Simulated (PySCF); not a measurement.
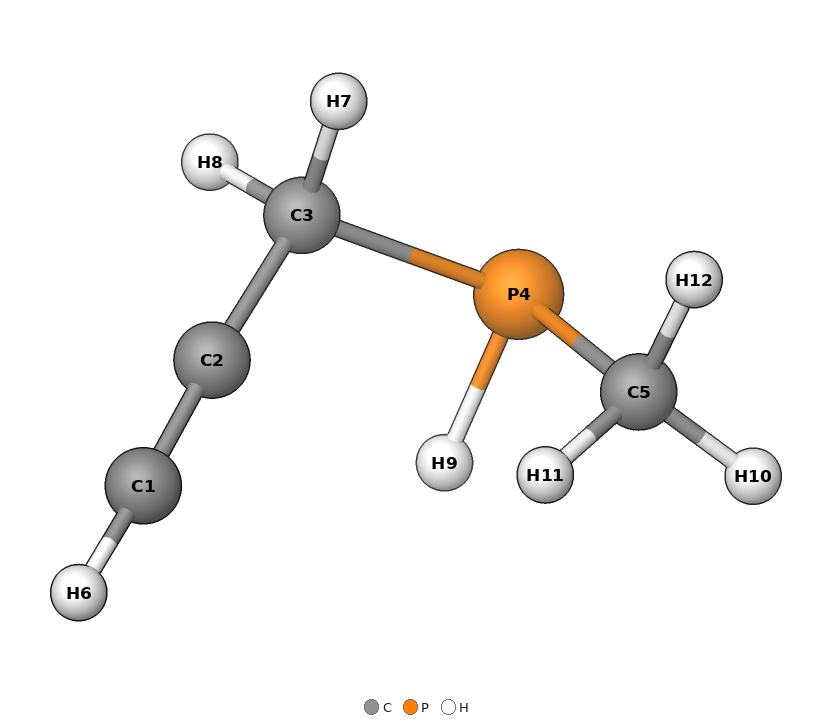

The computed structure is the end point of a GFN2-xTB optimisation. No frequency run is at hand to confirm it as a minimum. Method: B3LYP/pcJ-1 indirect spin-spin coupling, non-relativistic, gas phase (PySCF 2.14.0). Isotopes: 13C, 1H, 31P.

Give the spin–spin coupling constants of these pairs, with the number of bonds between them: C3/P4, P4/C5, P4/H9, C2/P4, P4/H7, P4/H12, P4/H10, P4/H11, P4/H8, C1/P4.

```
   pair  bonds apart  J (Hz)
 C3, P4            1   −26.7
 P4, C5            1   −19.9
 P4, H9            1   191.5
 C2, P4            2    −3.3
 P4, H7            2    11.8
P4, H12            2    16.0
P4, H10            2    14.9
P4, H11            2     1.5
 P4, H8            2    15.2
 C1, P4            3     1.3
```

The geometry is semi-empirical. Around P such bond lengths and angles can be off by a tenth of an ångström or more and by several degrees, and values that hang on the shape move with them.

Time and hardware: the B3LYP/pcJ-1 indirect spin-spin coupling run behind this (12 atoms in its input) needed 26 s on one thread of Arm Neoverse V1, with a peak memory of 0.84 GiB. The host was shared, so the time is rough.
